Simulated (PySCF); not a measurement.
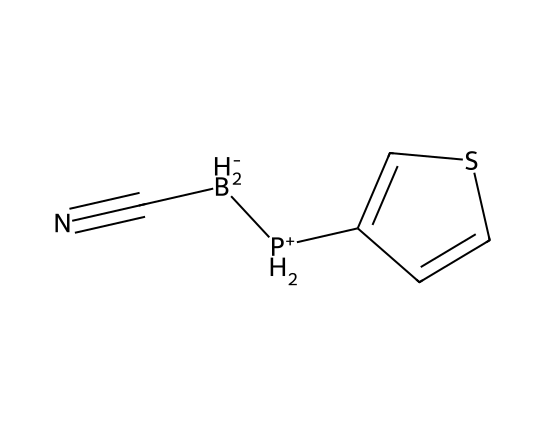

Computed geometry: GFN2-xTB optimisation. No frequency run is at hand to confirm it as a minimum. Level of theory: PBE0/def2-SVPD, gas phase (PySCF 2.14.0). Excitations: vertical, linear response.

What does the calculation give?

The species is C₅H₇BNPS (`N#C[BH2-][PH2+]c1ccsc1`).
- dipole moment: 6.33 D
- HOMO energy (Kohn–Sham orbital): −7.74 eV
- LUMO energy (Kohn–Sham orbital): −1.36 eV
- HOMO–LUMO gap: 6.38 eV
- mean static polarisability: 116.9 bohr³
- lowest vertical singlet excitation: 5.67 eV
- its oscillator strength: 0.050
- brightest of the 8 lowest singlets: 6.62 eV
- its oscillator strength: 0.17

The geometry is semi-empirical. Around B, P such bond lengths and angles can be off by a tenth of an ångström or more and by several degrees, and values that hang on the shape move with them.

Time and hardware: the TDDFT PBE0/def2-SVPD run behind this (16 atoms in its input) took 2.2 min of wall time on one thread (processor not recorded).
